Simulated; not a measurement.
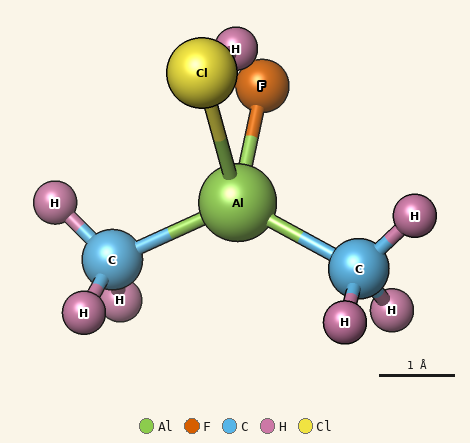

The input geometry (ball-and-stick view, seen at a tilt). Sticks mark near contacts. Bond lengths as drawn: Al–C 1.94 Å, Al–Cl 2.45 Å, Al–F 1.81 Å, Cl–H 1.46 Å and C–H 1.10 Å.

# Run report: C2H7AlClF, molecular dynamics (part 1 of 4)

The run: molecular dynamics of C2H7AlClF. Method and program: RKS PBE0-D4/def2-SVP.

It belongs to a series of runs on one base structure; here: dynamics from the highest image of the converged band.

### The input
```yaml
crystal:
  periodic: [false, false, false]
  atoms:
    - { symbol: Al, position_ang: [0.013794, 0.292354, -0.139545] }
    - { symbol: F, position_ang: [0.007656, 0.102039, 1.663425] }
    - { symbol: C, position_ang: [1.761485, -0.076894, -0.900099] }
    - { symbol: H, position_ang: [1.917177, -1.160518, -1.036898] }
    - { symbol: H, position_ang: [1.876406, 0.391597, -1.891524] }
    - { symbol: H, position_ang: [2.575345, 0.296066, -0.258479] }
    - { symbol: C, position_ang: [-1.746795, -4.8e-05, -0.903767] }
    - { symbol: H, position_ang: [-1.950039, -1.075903, -1.039515] }
    - { symbol: H, position_ang: [-2.544777, 0.409481, -0.264503] }
    - { symbol: H, position_ang: [-1.838608, 0.47169, -1.896057] }
    - { symbol: Cl, position_ang: [0.062625, 2.56142, 0.78353] }
    - { symbol: H, position_ang: [0.035929, 1.388916, 1.652134] }
basis:
  gaussian: { orbitals: def2-SVP }
hamiltonian:
  xc: pbe0
  dispersion: d4
md:
  timestep: 0.5
  n_steps: 200
  ensemble: nve
  temperature: 100.0
  initial_velocities: maxwell_boltzmann
  seed: 9502
```

Command:
```bash
dft run input.yaml --threads 4 --pin off --max-ram 5120MiB --backend cpu --events-out ev --progress --plain --runs-dir out
```

### The program's output
```
Engine: dft, x86_64-unknown-linux-gnu
Functional definition: PBE0
  parameter a = 0.25
  parameter kappa = 0.804
  parameter beta = 0.06672455060314922
  exchange = (1 - a)*pbe_x(kappa = kappa, mu = beta*pi^2/3) + a*exact_x
  correlation = pbe_c(beta = beta)
1186 factors; integrals over basis functions are off by at most 3.9e-4 eV
mean field evaluation 1: about -23995.8489 eV, gradient 6.4e1 eV
mean field evaluation 2: about -23992.7714 eV, gradient 7.2e1 eV
mean field evaluation 4: about -24005.3025 eV, gradient 3.0e0 eV
mean field evaluation 8: about -24005.3355 eV, gradient 7.8e-2 eV
mean field -24005.33555184 eV, -882.1798101292 hartree, gradient 1.4e-5 eV, S^2 0.000000; 0 other end points of the search recorded, 0 dependent functions left out
the calculation of the forces begins
reference -24005.33558154 eV, -882.1798112207 hartree; 29, 29 occupied and 84, 84 virtual orbitals, 1186 factors
md step     0: t =     0.00 fs  T =   100.0 K  F+E_penalty+E_count = -24005.53408208 eV  E_kin = 0.129260 eV  conserved = -24005.40482208 eV  (26 SCF iters)
these checks for a lower state are left out or cut short: starts, cluster_reference, orbital_swaps, neighbouring_geometries, increment
1186 factors; integrals over basis functions are off by at most 4.0e-4 eV
mean field evaluation 16: about -24005.3175 eV, gradient 5.0e-1 eV
mean field -24005.33381184 eV, -882.1797461856 hartree, gradient 2.1e-5 eV, S^2 0.000000; 0 other end points of the search recorded, 0 dependent functions left out
the calculation of the forces begins
reference -24005.33384152 eV, -882.1797472764 hartree; 29, 29 occupied and 84, 84 virtual orbitals, 1186 factors
md step     1: t =     0.50 fs  T =    98.6 K  F+E_penalty+E_count = -24005.53226173 eV  E_kin = 0.127473 eV  conserved = -24005.40478922 eV  (24 SCF iters)
[... from here on the SCF iterations and repeated set-up lines of each step are left out, up to the last step ...]
md step     2: t =     1.00 fs  T =    94.8 K  F+E_penalty+E_count = -24005.52726323 eV  E_kin = 0.122548 eV  conserved = -24005.40471510 eV  (24 SCF iters)
md step     3: t =     1.50 fs  T =    89.4 K  F+E_penalty+E_count = -24005.52023008 eV  E_kin = 0.115607 eV  conserved = -24005.40462310 eV  (24 SCF iters)
md step     4: t =     2.00 fs  T =    83.6 K  F+E_penalty+E_count = -24005.51259593 eV  E_kin = 0.108056 eV  conserved = -24005.40453962 eV  (23 SCF iters)
md step     5: t =     2.50 fs  T =    78.3 K  F+E_penalty+E_count = -24005.50567044 eV  E_kin = 0.101185 eV  conserved = -24005.40448580 eV  (24 SCF iters)
md step     6: t =     3.00 fs  T =    74.1 K  F+E_penalty+E_count = -24005.50030347 eV  E_kin = 0.095831 eV  conserved = -24005.40447247 eV  (23 SCF iters)
md step     7: t =     3.50 fs  T =    71.3 K  F+E_penalty+E_count = -24005.49671203 eV  E_kin = 0.092214 eV  conserved = -24005.40449802 eV  (23 SCF iters)
md step     8: t =     4.00 fs  T =    69.6 K  F+E_penalty+E_count = -24005.49450461 eV  E_kin = 0.089955 eV  conserved = -24005.40454936 eV  (24 SCF iters)
md step     9: t =     4.50 fs  T =    68.3 K  F+E_penalty+E_count = -24005.49288607 eV  E_kin = 0.088280 eV  conserved = -24005.40460574 eV  (24 SCF iters)
md step    10: t =     5.00 fs  T =    66.8 K  F+E_penalty+E_count = -24005.49098246 eV  E_kin = 0.086337 eV  conserved = -24005.40464518 eV  (24 SCF iters)
md step    11: t =     5.50 fs  T =    64.6 K  F+E_penalty+E_count = -24005.48819134 eV  E_kin = 0.083541 eV  conserved = -24005.40465013 eV  (24 SCF iters)
md step    12: t =     6.00 fs  T =    61.8 K  F+E_penalty+E_count = -24005.48445373 eV  E_kin = 0.079839 eV  conserved = -24005.40461431 eV  (24 SCF iters)
md step    13: t =     6.50 fs  T =    58.6 K  F+E_penalty+E_count = -24005.48034679 eV  E_kin = 0.075800 eV  conserved = -24005.40454651 eV  (24 SCF iters)
md step    14: t =     7.00 fs  T =    56.1 K  F+E_penalty+E_count = -24005.47693969 eV  E_kin = 0.072470 eV  conserved = -24005.40446967 eV  (24 SCF iters)
md step    15: t =     7.50 fs  T =    54.9 K  F+E_penalty+E_count = -24005.47543133 eV  E_kin = 0.071017 eV  conserved = -24005.40441394 eV  (23 SCF iters)
md step    16: t =     8.00 fs  T =    55.9 K  F+E_penalty+E_count = -24005.47668333 eV  E_kin = 0.072279 eV  conserved = -24005.40440479 eV  (24 SCF iters)
md step    17: t =     8.50 fs  T =    59.1 K  F+E_penalty+E_count = -24005.48083040 eV  E_kin = 0.076379 eV  conserved = -24005.40445136 eV  (24 SCF iters)
md step    18: t =     9.00 fs  T =    63.9 K  F+E_penalty+E_count = -24005.48714220 eV  E_kin = 0.082601 eV  conserved = -24005.40454168 eV  (24 SCF iters)
md step    19: t =     9.50 fs  T =    69.3 K  F+E_penalty+E_count = -24005.49421085 eV  E_kin = 0.089564 eV  conserved = -24005.40464691 eV  (24 SCF iters)
md step    20: t =    10.00 fs  T =    74.0 K  F+E_penalty+E_count = -24005.50039586 eV  E_kin = 0.095662 eV  conserved = -24005.40473360 eV  (24 SCF iters)
md step    21: t =    10.50 fs  T =    77.0 K  F+E_penalty+E_count = -24005.50434558 eV  E_kin = 0.099570 eV  conserved = -24005.40477597 eV  (26 SCF iters)
md step    22: t =    11.00 fs  T =    77.9 K  F+E_penalty+E_count = -24005.50539829 eV  E_kin = 0.100633 eV  conserved = -24005.40476484 eV  (24 SCF iters)
md step    23: t =    11.50 fs  T =    76.6 K  F+E_penalty+E_count = -24005.50372978 eV  E_kin = 0.099021 eV  conserved = -24005.40470865 eV  (25 SCF iters)
md step    24: t =    12.00 fs  T =    74.0 K  F+E_penalty+E_count = -24005.50022552 eV  E_kin = 0.095597 eV  conserved = -24005.40462854 eV  (24 SCF iters)
md step    25: t =    12.50 fs  T =    70.9 K  F+E_penalty+E_count = -24005.49614994 eV  E_kin = 0.091599 eV  conserved = -24005.40455082 eV  (24 SCF iters)
md step    26: t =    13.00 fs  T =    68.3 K  F+E_penalty+E_count = -24005.49273543 eV  E_kin = 0.088237 eV  conserved = -24005.40449820 eV  (24 SCF iters)
md step    27: t =    13.50 fs  T =    66.8 K  F+E_penalty+E_count = -24005.49082126 eV  E_kin = 0.086337 eV  conserved = -24005.40448413 eV  (25 SCF iters)
md step    28: t =    14.00 fs  T =    66.6 K  F+E_penalty+E_count = -24005.49063876 eV  E_kin = 0.086129 eV  conserved = -24005.40450930 eV  (24 SCF iters)
md step    29: t =    14.50 fs  T =    67.5 K  F+E_penalty+E_count = -24005.49179398 eV  E_kin = 0.087230 eV  conserved = -24005.40456385 eV  (24 SCF iters)
md step    30: t =    15.00 fs  T =    68.7 K  F+E_penalty+E_count = -24005.49343602 eV  E_kin = 0.088808 eV  conserved = -24005.40462792 eV  (25 SCF iters)
md step    31: t =    15.50 fs  T =    69.5 K  F+E_penalty+E_count = -24005.49456814 eV  E_kin = 0.089890 eV  conserved = -24005.40467836 eV  (24 SCF iters)
md step    32: t =    16.00 fs  T =    69.4 K  F+E_penalty+E_count = -24005.49441228 eV  E_kin = 0.089717 eV  conserved = -24005.40469508 eV  (24 SCF iters)
md step    33: t =    16.50 fs  T =    68.1 K  F+E_penalty+E_count = -24005.49272550 eV  E_kin = 0.088058 eV  conserved = -24005.40466752 eV  (24 SCF iters)
md step    34: t =    17.00 fs  T =    66.0 K  F+E_penalty+E_count = -24005.48996402 eV  E_kin = 0.085365 eV  conserved = -24005.40459915 eV  (24 SCF iters)
md step    35: t =    17.50 fs  T =    64.0 K  F+E_penalty+E_count = -24005.48721913 eV  E_kin = 0.082710 eV  conserved = -24005.40450955 eV  (25 SCF iters)
md step    36: t =    18.00 fs  T =    63.0 K  F+E_penalty+E_count = -24005.48590729 eV  E_kin = 0.081479 eV  conserved = -24005.40442875 eV  (24 SCF iters)
md step    37: t =    18.50 fs  T =    64.1 K  F+E_penalty+E_count = -24005.48729666 eV  E_kin = 0.082909 eV  conserved = -24005.40438755 eV  (24 SCF iters)
md step    38: t =    19.00 fs  T =    67.8 K  F+E_penalty+E_count = -24005.49203359 eV  E_kin = 0.087630 eV  conserved = -24005.40440359 eV  (24 SCF iters)
md step    39: t =    19.50 fs  T =    73.8 K  F+E_penalty+E_count = -24005.49986870 eV  E_kin = 0.095395 eV  conserved = -24005.40447344 eV  (24 SCF iters)
md step    40: t =    20.00 fs  T =    81.3 K  F+E_penalty+E_count = -24005.50970839 eV  E_kin = 0.105135 eV  conserved = -24005.40457379 eV  (24 SCF iters)
md step    41: t =    20.50 fs  T =    89.2 K  F+E_penalty+E_count = -24005.51997716 eV  E_kin = 0.115306 eV  conserved = -24005.40467083 eV  (24 SCF iters)
md step    42: t =    21.00 fs  T =    96.2 K  F+E_penalty+E_count = -24005.52913945 eV  E_kin = 0.124405 eV  conserved = -24005.40473469 eV  (25 SCF iters)
md step    43: t =    21.50 fs  T =   101.7 K  F+E_penalty+E_count = -24005.53616644 eV  E_kin = 0.131416 eV  conserved = -24005.40475018 eV  (27 SCF iters)
md step    44: t =    22.00 fs  T =   105.3 K  F+E_penalty+E_count = -24005.54077912 eV  E_kin = 0.136059 eV  conserved = -24005.40472048 eV  (23 SCF iters)
md step    45: t =    22.50 fs  T =   107.3 K  F+E_penalty+E_count = -24005.54340753 eV  E_kin = 0.138744 eV  conserved = -24005.40466341 eV  (24 SCF iters)
md step    46: t =    23.00 fs  T =   108.6 K  F+E_penalty+E_count = -24005.54491976 eV  E_kin = 0.140317 eV  conserved = -24005.40460324 eV  (23 SCF iters)
md step    47: t =    23.50 fs  T =   109.6 K  F+E_penalty+E_count = -24005.54624495 eV  E_kin = 0.141683 eV  conserved = -24005.40456197 eV  (23 SCF iters)
md step    48: t =    24.00 fs  T =   111.0 K  F+E_penalty+E_count = -24005.54802783 eV  E_kin = 0.143475 eV  conserved = -24005.40455246 eV  (24 SCF iters)
md step    49: t =    24.50 fs  T =   112.8 K  F+E_penalty+E_count = -24005.55042095 eV  E_kin = 0.145845 eV  conserved = -24005.40457632 eV  (24 SCF iters)
md step    50: t =    25.00 fs  T =   114.8 K  F+E_penalty+E_count = -24005.55305988 eV  E_kin = 0.148436 eV  conserved = -24005.40462360 eV  (23 SCF iters)
md step    51: t =    25.50 fs  T =   116.5 K  F+E_penalty+E_count = -24005.55521546 eV  E_kin = 0.150538 eV  conserved = -24005.40467702 eV  (23 SCF iters)
md step    52: t =    26.00 fs  T =   117.1 K  F+E_penalty+E_count = -24005.55606638 eV  E_kin = 0.151350 eV  conserved = -24005.40471640 eV  (24 SCF iters)
md step    53: t =    26.50 fs  T =   116.3 K  F+E_penalty+E_count = -24005.55501625 eV  E_kin = 0.150292 eV  conserved = -24005.40472446 eV  (24 SCF iters)
md step    54: t =    27.00 fs  T =   113.9 K  F+E_penalty+E_count = -24005.55196568 eV  E_kin = 0.147274 eV  conserved = -24005.40469173 eV  (24 SCF iters)
md step    55: t =    27.50 fs  T =   110.5 K  F+E_penalty+E_count = -24005.54745535 eV  E_kin = 0.142834 eV  conserved = -24005.40462123 eV  (23 SCF iters)
md step    56: t =    28.00 fs  T =   106.8 K  F+E_penalty+E_count = -24005.54261276 eV  E_kin = 0.138083 eV  conserved = -24005.40452972 eV  (23 SCF iters)
md step    57: t =    28.50 fs  T =   104.0 K  F+E_penalty+E_count = -24005.53888382 eV  E_kin = 0.134439 eV  conserved = -24005.40444444 eV  (23 SCF iters)
md step    58: t =    29.00 fs  T =   103.1 K  F+E_penalty+E_count = -24005.53760507 eV  E_kin = 0.133211 eV  conserved = -24005.40439441 eV  (24 SCF iters)
md step    59: t =    29.50 fs  T =   104.6 K  F+E_penalty+E_count = -24005.53955384 eV  E_kin = 0.135155 eV  conserved = -24005.40439902 eV  (23 SCF iters)
md step    60: t =    30.00 fs  T =   108.5 K  F+E_penalty+E_count = -24005.54465359 eV  E_kin = 0.140195 eV  conserved = -24005.40445868 eV  (23 SCF iters)
md step    61: t =    30.50 fs  T =   114.0 K  F+E_penalty+E_count = -24005.55197194 eV  E_kin = 0.147418 eV  conserved = -24005.40455361 eV  (23 SCF iters)
md step    62: t =    31.00 fs  T =   120.2 K  F+E_penalty+E_count = -24005.56002987 eV  E_kin = 0.155378 eV  conserved = -24005.40465162 eV  (23 SCF iters)
md step    63: t =    31.50 fs  T =   125.8 K  F+E_penalty+E_count = -24005.56730290 eV  E_kin = 0.162582 eV  conserved = -24005.40472064 eV  (24 SCF iters)
md step    64: t =    32.00 fs  T =   130.0 K  F+E_penalty+E_count = -24005.57271697 eV  E_kin = 0.167976 eV  conserved = -24005.40474128 eV  (24 SCF iters)
md step    65: t =    32.50 fs  T =   132.5 K  F+E_penalty+E_count = -24005.57595279 eV  E_kin = 0.171240 eV  conserved = -24005.40471234 eV  (24 SCF iters)
md step    66: t =    33.00 fs  T =   133.7 K  F+E_penalty+E_count = -24005.57746816 eV  E_kin = 0.172819 eV  conserved = -24005.40464923 eV  (26 SCF iters)
md step    67: t =    33.50 fs  T =   134.4 K  F+E_penalty+E_count = -24005.57825980 eV  E_kin = 0.173683 eV  conserved = -24005.40457690 eV  (23 SCF iters)
md step    68: t =    34.00 fs  T =   135.3 K  F+E_penalty+E_count = -24005.57947325 eV  E_kin = 0.174953 eV  conserved = -24005.40452071 eV  (23 SCF iters)
md step    69: t =    34.50 fs  T =   137.3 K  F+E_penalty+E_count = -24005.58200170 eV  E_kin = 0.177503 eV  conserved = -24005.40449868 eV  (24 SCF iters)
md step    70: t =    35.00 fs  T =   140.6 K  F+E_penalty+E_count = -24005.58619722 eV  E_kin = 0.181680 eV  conserved = -24005.40451760 eV  (23 SCF iters)
md step    71: t =    35.50 fs  T =   144.8 K  F+E_penalty+E_count = -24005.59176488 eV  E_kin = 0.187194 eV  conserved = -24005.40457109 eV  (22 SCF iters)
md step    72: t =    36.00 fs  T =   149.5 K  F+E_penalty+E_count = -24005.59785779 eV  E_kin = 0.193214 eV  conserved = -24005.40464340 eV  (23 SCF iters)
md step    73: t =    36.50 fs  T =   153.7 K  F+E_penalty+E_count = -24005.60333094 eV  E_kin = 0.198618 eV  conserved = -24005.40471286 eV  (23 SCF iters)
md step    74: t =    37.00 fs  T =   156.5 K  F+E_penalty+E_count = -24005.60708559 eV  E_kin = 0.202328 eV  conserved = -24005.40475744 eV  (23 SCF iters)
md step    75: t =    37.50 fs  T =   157.6 K  F+E_penalty+E_count = -24005.60841433 eV  E_kin = 0.203653 eV  conserved = -24005.40476159 eV  (23 SCF iters)
md step    76: t =    38.00 fs  T =   156.7 K  F+E_penalty+E_count = -24005.60724922 eV  E_kin = 0.202529 eV  conserved = -24005.40472025 eV  (23 SCF iters)
md step    77: t =    38.50 fs  T =   154.4 K  F+E_penalty+E_count = -24005.60423588 eV  E_kin = 0.199593 eV  conserved = -24005.40464282 eV  (23 SCF iters)
md step    78: t =    39.00 fs  T =   151.7 K  F+E_penalty+E_count = -24005.60058449 eV  E_kin = 0.196033 eV  conserved = -24005.40455135 eV  (24 SCF iters)
md step    79: t =    39.50 fs  T =   149.5 K  F+E_penalty+E_count = -24005.59772102 eV  E_kin = 0.193246 eV  conserved = -24005.40447467 eV  (24 SCF iters)
md step    80: t =    40.00 fs  T =   148.8 K  F+E_penalty+E_count = -24005.59683911 eV  E_kin = 0.192402 eV  conserved = -24005.40443755 eV  (23 SCF iters)
md step    81: t =    40.50 fs  T =   150.1 K  F+E_penalty+E_count = -24005.59851648 eV  E_kin = 0.194066 eV  conserved = -24005.40445059 eV  (24 SCF iters)
md step    82: t =    41.00 fs  T =   153.2 K  F+E_penalty+E_count = -24005.60255270 eV  E_kin = 0.198048 eV  conserved = -24005.40450517 eV  (24 SCF iters)
md step    83: t =    41.50 fs  T =   157.5 K  F+E_penalty+E_count = -24005.60810018 eV  E_kin = 0.203522 eV  conserved = -24005.40457776 eV  (23 SCF iters)
md step    84: t =    42.00 fs  T =   162.0 K  F+E_penalty+E_count = -24005.61402711 eV  E_kin = 0.209387 eV  conserved = -24005.40464044 eV  (23 SCF iters)
md step    85: t =    42.50 fs  T =   166.1 K  F+E_penalty+E_count = -24005.61934880 eV  E_kin = 0.214676 eV  conserved = -24005.40467296 eV  (24 SCF iters)
md step    86: t =    43.00 fs  T =   169.3 K  F+E_penalty+E_count = -24005.62354399 eV  E_kin = 0.218874 eV  conserved = -24005.40467013 eV  (24 SCF iters)
md step    87: t =    43.50 fs  T =   171.7 K  F+E_penalty+E_count = -24005.62664312 eV  E_kin = 0.222002 eV  conserved = -24005.40464137 eV  (25 SCF iters)
md step    88: t =    44.00 fs  T =   173.7 K  F+E_penalty+E_count = -24005.62908986 eV  E_kin = 0.224486 eV  conserved = -24005.40460425 eV  (24 SCF iters)
md step    89: t =    44.50 fs  T =   175.5 K  F+E_penalty+E_count = -24005.63147218 eV  E_kin = 0.226896 eV  conserved = -24005.40457621 eV  (26 SCF iters)
md step    90: t =    45.00 fs  T =   177.7 K  F+E_penalty+E_count = -24005.63425245 eV  E_kin = 0.229685 eV  conserved = -24005.40456752 eV  (25 SCF iters)
md step    91: t =    45.50 fs  T =   180.3 K  F+E_penalty+E_count = -24005.63759841 eV  E_kin = 0.233018 eV  conserved = -24005.40458006 eV  (25 SCF iters)
md step    92: t =    46.00 fs  T =   183.1 K  F+E_penalty+E_count = -24005.64134375 eV  E_kin = 0.236734 eV  conserved = -24005.40460933 eV  (23 SCF iters)
md step    93: t =    46.50 fs  T =   186.0 K  F+E_penalty+E_count = -24005.64504870 eV  E_kin = 0.240400 eV  conserved = -24005.40464867 eV  (23 SCF iters)
md step    94: t =    47.00 fs  T =   188.3 K  F+E_penalty+E_count = -24005.64810782 eV  E_kin = 0.243417 eV  conserved = -24005.40469033 eV  (23 SCF iters)
md step    95: t =    47.50 fs  T =   189.7 K  F+E_penalty+E_count = -24005.64987843 eV  E_kin = 0.245153 eV  conserved = -24005.40472526 eV  (23 SCF iters)
md step    96: t =    48.00 fs  T =   189.6 K  F+E_penalty+E_count = -24005.64983031 eV  E_kin = 0.245087 eV  conserved = -24005.40474282 eV  (23 SCF iters)
md step    97: t =    48.50 fs  T =   188.0 K  F+E_penalty+E_count = -24005.64771479 eV  E_kin = 0.242981 eV  conserved = -24005.40473352 eV  (23 SCF iters)
md step    98: t =    49.00 fs  T =   184.9 K  F+E_penalty+E_count = -24005.64370885 eV  E_kin = 0.239014 eV  conserved = -24005.40469441 eV  (23 SCF iters)
md step    99: t =    49.50 fs  T =   180.9 K  F+E_penalty+E_count = -24005.63845252 eV  E_kin = 0.233819 eV  conserved = -24005.40463356 eV  (23 SCF iters)
md step   100: t =    50.00 fs  T =   176.7 K  F+E_penalty+E_count = -24005.63291435 eV  E_kin = 0.228345 eV  conserved = -24005.40456977 eV  (23 SCF iters)
md step   101: t =    50.50 fs  T =   173.0 K  F+E_penalty+E_count = -24005.62809918 eV  E_kin = 0.223574 eV  conserved = -24005.40452487 eV  (23 SCF iters)
md step   102: t =    51.00 fs  T =   170.4 K  F+E_penalty+E_count = -24005.62471191 eV  E_kin = 0.220198 eV  conserved = -24005.40451381 eV  (23 SCF iters)
md step   103: t =    51.50 fs  T =   169.0 K  F+E_penalty+E_count = -24005.62293031 eV  E_kin = 0.218393 eV  conserved = -24005.40453716 eV  (23 SCF iters)
md step   104: t =    52.00 fs  T =   168.5 K  F+E_penalty+E_count = -24005.62239474 eV  E_kin = 0.217813 eV  conserved = -24005.40458171 eV  (23 SCF iters)
md step   105: t =    52.50 fs  T =   168.5 K  F+E_penalty+E_count = -24005.62240944 eV  E_kin = 0.217782 eV  conserved = -24005.40462768 eV  (23 SCF iters)
md step   106: t =    53.00 fs  T =   168.3 K  F+E_penalty+E_count = -24005.62224693 eV  E_kin = 0.217589 eV  conserved = -24005.40465834 eV  (23 SCF iters)
md step   107: t =    53.50 fs  T =   167.7 K  F+E_penalty+E_count = -24005.62141217 eV  E_kin = 0.216746 eV  conserved = -24005.40466600 eV  (24 SCF iters)
```

The PBE0-D4/def2-SVP dynamics run behind this (12 atoms in its input) took 3 min of wall time on 4 threads of Intel Xeon 6975P-C (Granite Rapids), with a peak memory of 0.28 GiB. The host was shared, so the time is rough. The program was a development build.
